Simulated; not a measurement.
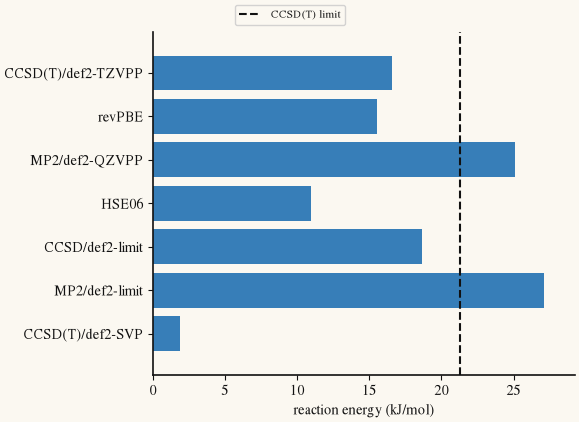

Electronic reaction energy of CH₈N₂Sn (N[CH2][SnH2][NH2]) + CH₄ (C) → SnNH₅ ([NH2][SnH3]) + C₂H₇N (CCN) (SMILES in brackets) at several levels (functionals in def2-TZVPP unless a basis is named), isolated molecules at PBE0-D4 triple-zeta geometries, minima by their frequencies, no zero-point or thermal terms. The line is frozen-core CCSD(T) at the basis limit (MP2 extrapolated from triple and quadruple zeta, plus CCSD(T) less MP2 in a smaller set). The distance of CCSD(T)/def2-TZVPP, MP2/def2-QZVPP and CCSD(T)/def2-SVP to the limit includes basis error. Core potentials past Kr. The limit lies 4.7 kJ/mol from CCSD(T)/def2-TZVPP, so the line itself is uncertain by a part of that.

### What range do the values span, the line included?

From 1.9 kJ/mol (CCSD(T)/def2-SVP) to 27.1 kJ/mol (MP2/def2-limit).

### Give the values.

| level | kJ/mol | less CCSD(T) limit |
| --- | --- | --- |
| CCSD(T)/def2-TZVPP | 16.6 | −4.7 |
| revPBE | 15.5 | −5.8 |
| MP2/def2-QZVPP | 25.1 | 3.8 |
| HSE06 | 10.9 | −10.4 |
| CCSD/def2-limit | 18.7 | −2.6 |
| MP2/def2-limit | 27.1 | 5.8 |
| CCSD(T)/def2-SVP | 1.9 | −19.4 |
| CCSD(T) limit | 21.3 | 0.0 |

Caveats: outer-core shells are correlated without core-valence functions, which makes the correlated values less sure; spin-orbit coupling is left out, and with Sn it can shift these values; one conformer of each flexible molecule.
